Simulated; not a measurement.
## Electronic structure of LaS in real space

```
CELL_PARAMETERS angstrom
2.86079 0.00000 -2.86079
-2.86079 2.86079 0.00000
5.22379 5.22379 5.22379
ATOMIC_POSITIONS crystal
La 0.33333 0.66667 0.16667
La 0.00000 0.00000 0.50000
La 0.66667 0.33333 0.83333
S 0.00000 0.00000 0.00000
S 0.66667 0.33333 0.33333
S 0.33333 0.66667 0.66667
```

Space group R-3m; a generated structure, not necessarily the stable one; built by placing these elements on a known structure type; computed pressure about 20 GPa in this cell; computed without spin polarisation.

Method: DFT PBE, scalar-relativistic, plane waves, PAW.

Core electrons are frozen (PAW), and the valence fields are smoothed inside the atomic spheres.

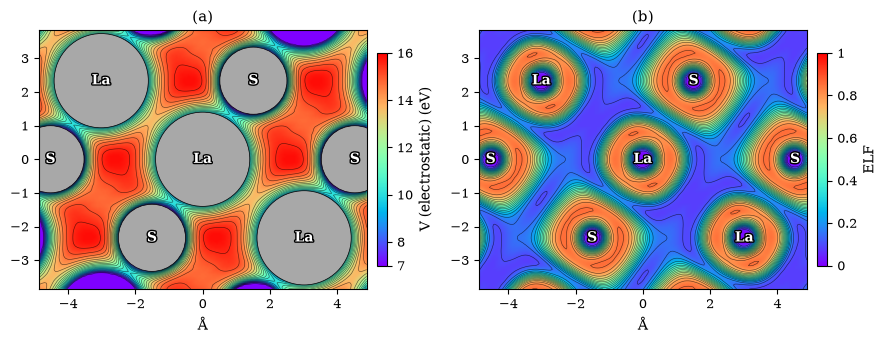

Figure 1. (a) electrostatic potential (local pseudopotential plus Hartree) felt by an electron; (b) electron localisation function on the (110) plane of the conventional cell. Grey discs cover the atomic cores in the potential map.

Describe what can be read from this map.

- The section cuts through La and S sites.
- La–S (2.78 Å): the ELF peaks at about 0.85 in the valence shell of S, 0.8 Å from its nucleus, and drops to about 0.20 between the two atoms: no localised pair shows between them.
- The features right at La lie inside the PAW spheres, where the map follows smoothed inner orbitals and isn't to be read closely.
- Outside the cores the potential energy rises away from the atoms and is highest about 1.9 Å from the nearest atoms; its zero is arbitrary.

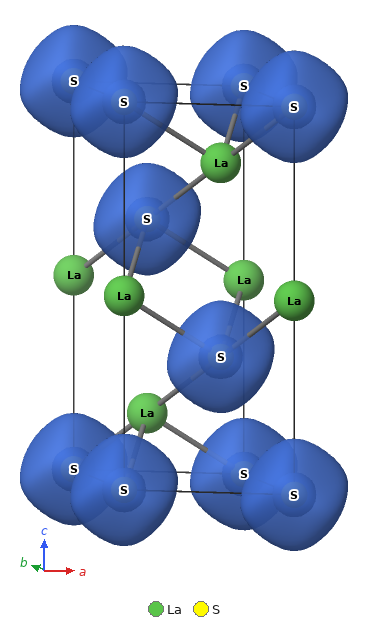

Figure 2. Isosurface of the ELF at 0.65 (blue), seen slightly off an axis. Core shells and regions of very low density are left out. Sticks mark near contacts.

What do the ELF domains correspond to?

The surface consists of three regions wrapped around S (the valence shell of each), counted in one cell of 6 atoms. Any copies at cell faces, edges or corners count once.

Does the calculation give a band gap?

It is metallic or semimetallic at this level of theory: no gap opens.

Cost: a run of the PBE single point behind this (2 atoms in its input) needed 6.9 s of wall time on 2 threads of Arm Neoverse V1, with a peak memory of 0.44 GiB. The command was `dft run input.yaml --threads 2 --pin off --max-ram 5120MiB --backend cpu --events-out ev --progress --plain --runs-dir out`. The host was shared with other jobs. The program was a development build.
